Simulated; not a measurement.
Al2H2F: molecular dynamics (part 1 of 3)

The run: molecular dynamics of Al2H2F, multiplicity 2. Method and program: UKS PBE0/def2-SVP.

It belongs to a series of runs on one base structure; here: dynamics from the highest image of the converged band. Figures and captions count atoms from 1; the log counts them from 0 in places.

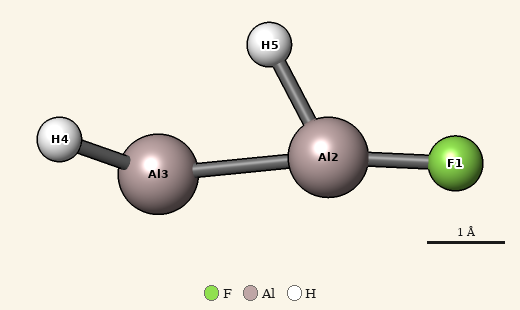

Figure 1. The input geometry (ball-and-stick view, seen at a tilt; atoms are numbered from 1 in the order of the input). Sticks mark near contacts.

## Input
```yaml
crystal:
  periodic: [false, false, false]
  atoms:
    - { symbol: F, position_ang: [0.459167, -1.362405, 2.24493] }
    - { symbol: Al, position_ang: [-0.013094, -0.491858, 0.907248] }
    - { symbol: Al, position_ang: [-0.550304, -0.09233, -1.398038] }
    - { symbol: H, position_ang: [-0.94005, 1.364056, -1.941944] }
    - { symbol: H, position_ang: [1.04428, 0.582536, 0.187804] }
magnetization:
  spin_polarized: true
  initial_magnetization: 1
basis:
  gaussian: { orbitals: def2-SVP }
hamiltonian:
  xc: pbe0
md:
  timestep: 0.5
  n_steps: 200
  ensemble: nve
  temperature: 100.0
  initial_velocities: maxwell_boltzmann
  seed: 8867
```

Machine: 1 thread of Arm Neoverse V2, 24 GiB of memory available, shared host.

Launch command:
```bash
dft run input.yaml --threads 1 --pin off --max-ram 2048MiB --backend cpu --events-out ev --progress --plain --runs-dir out
```

## What the program printed
```
Engine: dft, aarch64-unknown-linux-gnu
Functional definition: PBE0
  parameter a = 0.25
  parameter kappa = 0.804
  parameter beta = 0.06672455060314922
  exchange = (1 - a)*pbe_x(kappa = kappa, mu = beta*pi^2/3) + a*exact_x
  correlation = pbe_c(beta = beta)
588 factors; integrals over basis functions are off by at most 2.9e-4 eV
mean field evaluation 1: about -15925.4224 eV, gradient 2.4e1 eV
mean field evaluation 2: about -15920.9033 eV, gradient 4.6e1 eV
mean field evaluation 4: about -15927.7465 eV, gradient 8.4e-1 eV
mean field evaluation 8: about -15927.7658 eV, gradient 3.3e-2 eV
mean field evaluation 16: about -15927.7659 eV, gradient 1.4e-4 eV
mean field -15927.76586405 eV, -585.3345992765 hartree, gradient 4.4e-5 eV, S^2 0.766840; 0 other end points of the search recorded, 0 dependent functions left out
the calculation of the forces begins
reference -15927.76589354 eV, -585.3346003600 hartree; 19, 18 occupied and 41, 42 virtual orbitals, 588 factors
md step     0: t =     0.00 fs  T =   100.0 K  F+E_penalty+E_count = -15927.76586405 eV  E_kin = 0.038778 eV  conserved = -15927.72708605 eV  (29 SCF iters)
these checks for a lower state are left out or cut short: starts, cluster_reference, orbital_swaps, neighbouring_geometries, increment
588 factors; integrals over basis functions are off by at most 2.9e-4 eV
mean field -15927.76561974 eV, -585.3345902982 hartree, gradient 1.4e-5 eV, S^2 0.766842; 0 other end points of the search recorded, 0 dependent functions left out
the calculation of the forces begins
reference -15927.76564921 eV, -585.3345913812 hartree; 19, 18 occupied and 41, 42 virtual orbitals, 588 factors
md step     1: t =     0.50 fs  T =    99.4 K  F+E_penalty+E_count = -15927.76561974 eV  E_kin = 0.038535 eV  conserved = -15927.72708493 eV  (28 SCF iters)
[... from here on the SCF iterations and repeated set-up lines of each step are left out, up to the last step ...]
md step     2: t =     1.00 fs  T =    97.6 K  F+E_penalty+E_count = -15927.76491548 eV  E_kin = 0.037833 eV  conserved = -15927.72708270 eV  (28 SCF iters)
md step     3: t =     1.50 fs  T =    94.7 K  F+E_penalty+E_count = -15927.76378501 eV  E_kin = 0.036706 eV  conserved = -15927.72707949 eV  (29 SCF iters)
md step     4: t =     2.00 fs  T =    90.8 K  F+E_penalty+E_count = -15927.76227755 eV  E_kin = 0.035202 eV  conserved = -15927.72707555 eV  (28 SCF iters)
md step     5: t =     2.50 fs  T =    86.1 K  F+E_penalty+E_count = -15927.76045429 eV  E_kin = 0.033383 eV  conserved = -15927.72707111 eV  (28 SCF iters)
md step     6: t =     3.00 fs  T =    80.8 K  F+E_penalty+E_count = -15927.75838443 eV  E_kin = 0.031318 eV  conserved = -15927.72706645 eV  (27 SCF iters)
md step     7: t =     3.50 fs  T =    75.0 K  F+E_penalty+E_count = -15927.75614102 eV  E_kin = 0.029079 eV  conserved = -15927.72706184 eV  (27 SCF iters)
md step     8: t =     4.00 fs  T =    69.0 K  F+E_penalty+E_count = -15927.75379687 eV  E_kin = 0.026739 eV  conserved = -15927.72705745 eV  (27 SCF iters)
md step     9: t =     4.50 fs  T =    62.8 K  F+E_penalty+E_count = -15927.75142119 eV  E_kin = 0.024368 eV  conserved = -15927.72705348 eV  (27 SCF iters)
md step    10: t =     5.00 fs  T =    56.8 K  F+E_penalty+E_count = -15927.74907663 eV  E_kin = 0.022027 eV  conserved = -15927.72705005 eV  (27 SCF iters)
md step    11: t =     5.50 fs  T =    51.0 K  F+E_penalty+E_count = -15927.74681742 eV  E_kin = 0.019770 eV  conserved = -15927.72704722 eV  (27 SCF iters)
md step    12: t =     6.00 fs  T =    45.5 K  F+E_penalty+E_count = -15927.74468833 eV  E_kin = 0.017643 eV  conserved = -15927.72704503 eV  (24 SCF iters)
md step    13: t =     6.50 fs  T =    40.4 K  F+E_penalty+E_count = -15927.74272466 eV  E_kin = 0.015681 eV  conserved = -15927.72704344 eV  (24 SCF iters)
md step    14: t =     7.00 fs  T =    35.9 K  F+E_penalty+E_count = -15927.74095304 eV  E_kin = 0.013911 eV  conserved = -15927.72704230 eV  (24 SCF iters)
md step    15: t =     7.50 fs  T =    31.9 K  F+E_penalty+E_count = -15927.73939294 eV  E_kin = 0.012351 eV  conserved = -15927.72704148 eV  (24 SCF iters)
md step    16: t =     8.00 fs  T =    28.4 K  F+E_penalty+E_count = -15927.73805858 eV  E_kin = 0.011018 eV  conserved = -15927.72704085 eV  (24 SCF iters)
md step    17: t =     8.50 fs  T =    25.6 K  F+E_penalty+E_count = -15927.73696112 eV  E_kin = 0.009921 eV  conserved = -15927.72704029 eV  (24 SCF iters)
md step    18: t =     9.00 fs  T =    23.4 K  F+E_penalty+E_count = -15927.73611054 eV  E_kin = 0.009071 eV  conserved = -15927.72703970 eV  (24 SCF iters)
md step    19: t =     9.50 fs  T =    21.9 K  F+E_penalty+E_count = -15927.73551719 eV  E_kin = 0.008478 eV  conserved = -15927.72703904 eV  (25 SCF iters)
md step    20: t =    10.00 fs  T =    21.0 K  F+E_penalty+E_count = -15927.73519254 eV  E_kin = 0.008154 eV  conserved = -15927.72703830 eV  (24 SCF iters)
md step    21: t =    10.50 fs  T =    20.9 K  F+E_penalty+E_count = -15927.73514903 eV  E_kin = 0.008111 eV  conserved = -15927.72703757 eV  (25 SCF iters)
md step    22: t =    11.00 fs  T =    21.6 K  F+E_penalty+E_count = -15927.73539899 eV  E_kin = 0.008362 eV  conserved = -15927.72703697 eV  (30 SCF iters)
md step    23: t =    11.50 fs  T =    23.0 K  F+E_penalty+E_count = -15927.73595258 eV  E_kin = 0.008916 eV  conserved = -15927.72703664 eV  (24 SCF iters)
md step    24: t =    12.00 fs  T =    25.2 K  F+E_penalty+E_count = -15927.73681527 eV  E_kin = 0.009778 eV  conserved = -15927.72703682 eV  (24 SCF iters)
md step    25: t =    12.50 fs  T =    28.2 K  F+E_penalty+E_count = -15927.73798479 eV  E_kin = 0.010947 eV  conserved = -15927.72703767 eV  (24 SCF iters)
md step    26: t =    13.00 fs  T =    32.0 K  F+E_penalty+E_count = -15927.73944843 eV  E_kin = 0.012409 eV  conserved = -15927.72703932 eV  (24 SCF iters)
md step    27: t =    13.50 fs  T =    36.5 K  F+E_penalty+E_count = -15927.74118091 eV  E_kin = 0.014139 eV  conserved = -15927.72704181 eV  (27 SCF iters)
md step    28: t =    14.00 fs  T =    41.5 K  F+E_penalty+E_count = -15927.74314323 eV  E_kin = 0.016098 eV  conserved = -15927.72704512 eV  (27 SCF iters)
md step    29: t =    14.50 fs  T =    47.0 K  F+E_penalty+E_count = -15927.74528289 eV  E_kin = 0.018234 eV  conserved = -15927.72704919 eV  (27 SCF iters)
md step    30: t =    15.00 fs  T =    52.8 K  F+E_penalty+E_count = -15927.74753541 eV  E_kin = 0.020482 eV  conserved = -15927.72705385 eV  (27 SCF iters)
md step    31: t =    15.50 fs  T =    58.7 K  F+E_penalty+E_count = -15927.74982717 eV  E_kin = 0.022768 eV  conserved = -15927.72705884 eV  (28 SCF iters)
md step    32: t =    16.00 fs  T =    64.5 K  F+E_penalty+E_count = -15927.75207928 eV  E_kin = 0.025015 eV  conserved = -15927.72706390 eV  (27 SCF iters)
md step    33: t =    16.50 fs  T =    70.0 K  F+E_penalty+E_count = -15927.75421194 eV  E_kin = 0.027143 eV  conserved = -15927.72706872 eV  (27 SCF iters)
md step    34: t =    17.00 fs  T =    75.0 K  F+E_penalty+E_count = -15927.75614908 eV  E_kin = 0.029076 eV  conserved = -15927.72707307 eV  (27 SCF iters)
md step    35: t =    17.50 fs  T =    79.3 K  F+E_penalty+E_count = -15927.75782238 eV  E_kin = 0.030746 eV  conserved = -15927.72707673 eV  (28 SCF iters)
md step    36: t =    18.00 fs  T =    82.8 K  F+E_penalty+E_count = -15927.75917482 eV  E_kin = 0.032095 eV  conserved = -15927.72707955 eV  (28 SCF iters)
md step    37: t =    18.50 fs  T =    85.3 K  F+E_penalty+E_count = -15927.76016309 eV  E_kin = 0.033082 eV  conserved = -15927.72708141 eV  (28 SCF iters)
md step    38: t =    19.00 fs  T =    86.8 K  F+E_penalty+E_count = -15927.76075899 eV  E_kin = 0.033677 eV  conserved = -15927.72708232 eV  (28 SCF iters)
md step    39: t =    19.50 fs  T =    87.3 K  F+E_penalty+E_count = -15927.76094972 eV  E_kin = 0.033867 eV  conserved = -15927.72708232 eV  (29 SCF iters)
md step    40: t =    20.00 fs  T =    86.8 K  F+E_penalty+E_count = -15927.76073714 eV  E_kin = 0.033656 eV  conserved = -15927.72708149 eV  (28 SCF iters)
md step    41: t =    20.50 fs  T =    85.2 K  F+E_penalty+E_count = -15927.76013637 eV  E_kin = 0.033056 eV  conserved = -15927.72707996 eV  (28 SCF iters)
md step    42: t =    21.00 fs  T =    82.8 K  F+E_penalty+E_count = -15927.75917387 eV  E_kin = 0.032096 eV  conserved = -15927.72707785 eV  (27 SCF iters)
md step    43: t =    21.50 fs  T =    79.5 K  F+E_penalty+E_count = -15927.75788526 eV  E_kin = 0.030810 eV  conserved = -15927.72707530 eV  (28 SCF iters)
md step    44: t =    22.00 fs  T =    75.4 K  F+E_penalty+E_count = -15927.75631306 eV  E_kin = 0.029241 eV  conserved = -15927.72707245 eV  (27 SCF iters)
md step    45: t =    22.50 fs  T =    70.7 K  F+E_penalty+E_count = -15927.75450472 eV  E_kin = 0.027435 eV  conserved = -15927.72706939 eV  (31 SCF iters)
md step    46: t =    23.00 fs  T =    65.6 K  F+E_penalty+E_count = -15927.75251081 eV  E_kin = 0.025445 eV  conserved = -15927.72706620 eV  (27 SCF iters)
md step    47: t =    23.50 fs  T =    60.1 K  F+E_penalty+E_count = -15927.75038373 eV  E_kin = 0.023321 eV  conserved = -15927.72706296 eV  (27 SCF iters)
md step    48: t =    24.00 fs  T =    54.5 K  F+E_penalty+E_count = -15927.74817669 eV  E_kin = 0.021117 eV  conserved = -15927.72705967 eV  (27 SCF iters)
md step    49: t =    24.50 fs  T =    48.7 K  F+E_penalty+E_count = -15927.74594325 eV  E_kin = 0.018887 eV  conserved = -15927.72705638 eV  (26 SCF iters)
md step    50: t =    25.00 fs  T =    43.0 K  F+E_penalty+E_count = -15927.74373695 eV  E_kin = 0.016684 eV  conserved = -15927.72705308 eV  (27 SCF iters)
md step    51: t =    25.50 fs  T =    37.6 K  F+E_penalty+E_count = -15927.74161127 eV  E_kin = 0.014561 eV  conserved = -15927.72704978 eV  (27 SCF iters)
md step    52: t =    26.00 fs  T =    32.4 K  F+E_penalty+E_count = -15927.73961964 eV  E_kin = 0.012573 eV  conserved = -15927.72704651 eV  (24 SCF iters)
md step    53: t =    26.50 fs  T =    27.8 K  F+E_penalty+E_count = -15927.73781519 eV  E_kin = 0.010772 eV  conserved = -15927.72704331 eV  (25 SCF iters)
md step    54: t =    27.00 fs  T =    23.8 K  F+E_penalty+E_count = -15927.73625028 eV  E_kin = 0.009210 eV  conserved = -15927.72704020 eV  (25 SCF iters)
md step    55: t =    27.50 fs  T =    20.5 K  F+E_penalty+E_count = -15927.73497554 eV  E_kin = 0.007938 eV  conserved = -15927.72703727 eV  (25 SCF iters)
md step    56: t =    28.00 fs  T =    18.1 K  F+E_penalty+E_count = -15927.73403834 eV  E_kin = 0.007004 eV  conserved = -15927.72703467 eV  (24 SCF iters)
md step    57: t =    28.50 fs  T =    16.6 K  F+E_penalty+E_count = -15927.73348072 eV  E_kin = 0.006448 eV  conserved = -15927.72703256 eV  (24 SCF iters)
md step    58: t =    29.00 fs  T =    16.3 K  F+E_penalty+E_count = -15927.73333679 eV  E_kin = 0.006306 eV  conserved = -15927.72703111 eV  (24 SCF iters)
md step    59: t =    29.50 fs  T =    17.0 K  F+E_penalty+E_count = -15927.73362983 eV  E_kin = 0.006599 eV  conserved = -15927.72703053 eV  (24 SCF iters)
md step    60: t =    30.00 fs  T =    18.9 K  F+E_penalty+E_count = -15927.73436933 eV  E_kin = 0.007338 eV  conserved = -15927.72703097 eV  (24 SCF iters)
md step    61: t =    30.50 fs  T =    22.0 K  F+E_penalty+E_count = -15927.73554849 eV  E_kin = 0.008516 eV  conserved = -15927.72703255 eV  (25 SCF iters)
md step    62: t =    31.00 fs  T =    26.1 K  F+E_penalty+E_count = -15927.73714235 eV  E_kin = 0.010107 eV  conserved = -15927.72703532 eV  (25 SCF iters)
md step    63: t =    31.50 fs  T =    31.1 K  F+E_penalty+E_count = -15927.73910709 eV  E_kin = 0.012068 eV  conserved = -15927.72703924 eV  (25 SCF iters)
md step    64: t =    32.00 fs  T =    37.0 K  F+E_penalty+E_count = -15927.74138070 eV  E_kin = 0.014337 eV  conserved = -15927.72704417 eV  (24 SCF iters)
md step    65: t =    32.50 fs  T =    43.4 K  F+E_penalty+E_count = -15927.74388510 eV  E_kin = 0.016835 eV  conserved = -15927.72704989 eV  (25 SCF iters)
md step    66: t =    33.00 fs  T =    50.2 K  F+E_penalty+E_count = -15927.74652972 eV  E_kin = 0.019474 eV  conserved = -15927.72705608 eV  (27 SCF iters)
md step    67: t =    33.50 fs  T =    57.1 K  F+E_penalty+E_count = -15927.74921613 eV  E_kin = 0.022154 eV  conserved = -15927.72706235 eV  (27 SCF iters)
md step    68: t =    34.00 fs  T =    63.9 K  F+E_penalty+E_count = -15927.75184359 eV  E_kin = 0.024775 eV  conserved = -15927.72706841 eV  (28 SCF iters)
md step    69: t =    34.50 fs  T =    70.2 K  F+E_penalty+E_count = -15927.75431462 eV  E_kin = 0.027241 eV  conserved = -15927.72707390 eV  (28 SCF iters)
md step    70: t =    35.00 fs  T =    76.0 K  F+E_penalty+E_count = -15927.75654045 eV  E_kin = 0.029462 eV  conserved = -15927.72707854 eV  (30 SCF iters)
md step    71: t =    35.50 fs  T =    80.9 K  F+E_penalty+E_count = -15927.75844557 eV  E_kin = 0.031363 eV  conserved = -15927.72708211 eV  (29 SCF iters)
md step    72: t =    36.00 fs  T =    84.8 K  F+E_penalty+E_count = -15927.75997121 eV  E_kin = 0.032887 eV  conserved = -15927.72708449 eV  (29 SCF iters)
md step    73: t =    36.50 fs  T =    87.7 K  F+E_penalty+E_count = -15927.76107738 eV  E_kin = 0.033992 eV  conserved = -15927.72708565 eV  (29 SCF iters)
md step    74: t =    37.00 fs  T =    89.4 K  F+E_penalty+E_count = -15927.76174346 eV  E_kin = 0.034658 eV  conserved = -15927.72708564 eV  (29 SCF iters)
md step    75: t =    37.50 fs  T =    90.0 K  F+E_penalty+E_count = -15927.76196744 eV  E_kin = 0.034883 eV  conserved = -15927.72708458 eV  (28 SCF iters)
md step    76: t =    38.00 fs  T =    89.4 K  F+E_penalty+E_count = -15927.76176403 eV  E_kin = 0.034681 eV  conserved = -15927.72708266 eV  (28 SCF iters)
md step    77: t =    38.50 fs  T =    87.9 K  F+E_penalty+E_count = -15927.76116178 eV  E_kin = 0.034082 eV  conserved = -15927.72708007 eV  (28 SCF iters)
md step    78: t =    39.00 fs  T =    85.4 K  F+E_penalty+E_count = -15927.76019987 eV  E_kin = 0.033123 eV  conserved = -15927.72707705 eV  (27 SCF iters)
md step    79: t =    39.50 fs  T =    82.1 K  F+E_penalty+E_count = -15927.75892451 eV  E_kin = 0.031851 eV  conserved = -15927.72707380 eV  (27 SCF iters)
md step    80: t =    40.00 fs  T =    78.2 K  F+E_penalty+E_count = -15927.75738569 eV  E_kin = 0.030315 eV  conserved = -15927.72707052 eV  (28 SCF iters)
md step    81: t =    40.50 fs  T =    73.7 K  F+E_penalty+E_count = -15927.75563419 eV  E_kin = 0.028567 eV  conserved = -15927.72706734 eV  (27 SCF iters)
md step    82: t =    41.00 fs  T =    68.7 K  F+E_penalty+E_count = -15927.75371932 eV  E_kin = 0.026655 eV  conserved = -15927.72706436 eV  (27 SCF iters)
md step    83: t =    41.50 fs  T =    63.5 K  F+E_penalty+E_count = -15927.75168747 eV  E_kin = 0.024626 eV  conserved = -15927.72706163 eV  (27 SCF iters)
md step    84: t =    42.00 fs  T =    58.1 K  F+E_penalty+E_count = -15927.74958135 eV  E_kin = 0.022522 eV  conserved = -15927.72705915 eV  (27 SCF iters)
md step    85: t =    42.50 fs  T =    52.6 K  F+E_penalty+E_count = -15927.74744010 eV  E_kin = 0.020383 eV  conserved = -15927.72705684 eV  (27 SCF iters)
md step    86: t =    43.00 fs  T =    47.1 K  F+E_penalty+E_count = -15927.74530011 eV  E_kin = 0.018245 eV  conserved = -15927.72705463 eV  (27 SCF iters)
md step    87: t =    43.50 fs  T =    41.6 K  F+E_penalty+E_count = -15927.74319625 eV  E_kin = 0.016144 eV  conserved = -15927.72705248 eV  (24 SCF iters)
md step    88: t =    44.00 fs  T =    36.4 K  F+E_penalty+E_count = -15927.74116329 eV  E_kin = 0.014113 eV  conserved = -15927.72705028 eV  (24 SCF iters)
md step    89: t =    44.50 fs  T =    31.4 K  F+E_penalty+E_count = -15927.73923733 eV  E_kin = 0.012189 eV  conserved = -15927.72704793 eV  (24 SCF iters)
```

The PBE0/def2-SVP dynamics run behind this (5 atoms in its input) needed 6.5 min of wall time on one thread of Arm Neoverse V2. The machine was shared, so the time is rough. The program was a development build.
